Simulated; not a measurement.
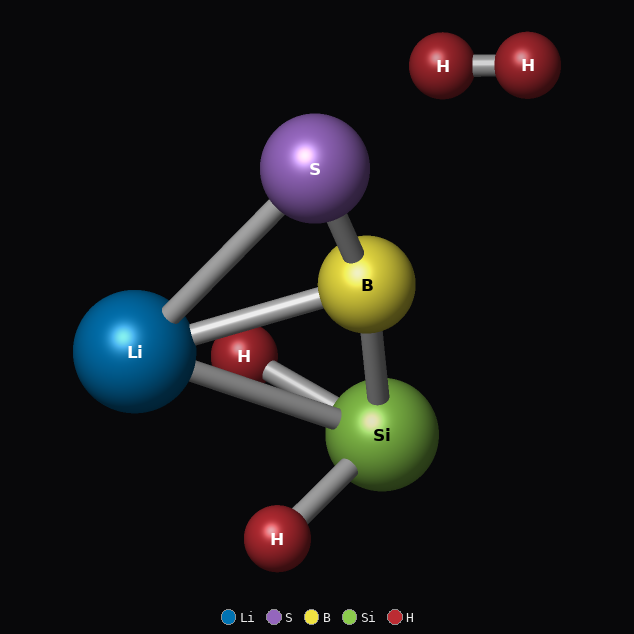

The computed structure is the end point of a PBE-D4/def2-SVP optimisation. No frequency run is at hand to confirm it as a minimum. Level of theory: RKS PBE-D4/def2-SVP.

**What is the dispersion correction?**

−16.6 kJ/mol.

**What is the dipole moment?**

5.07 D.

Run time: the run behind this (8 atoms in its input) took 72 s on 2 threads of Arm Neoverse V1. The host was shared, and the program was a development build.
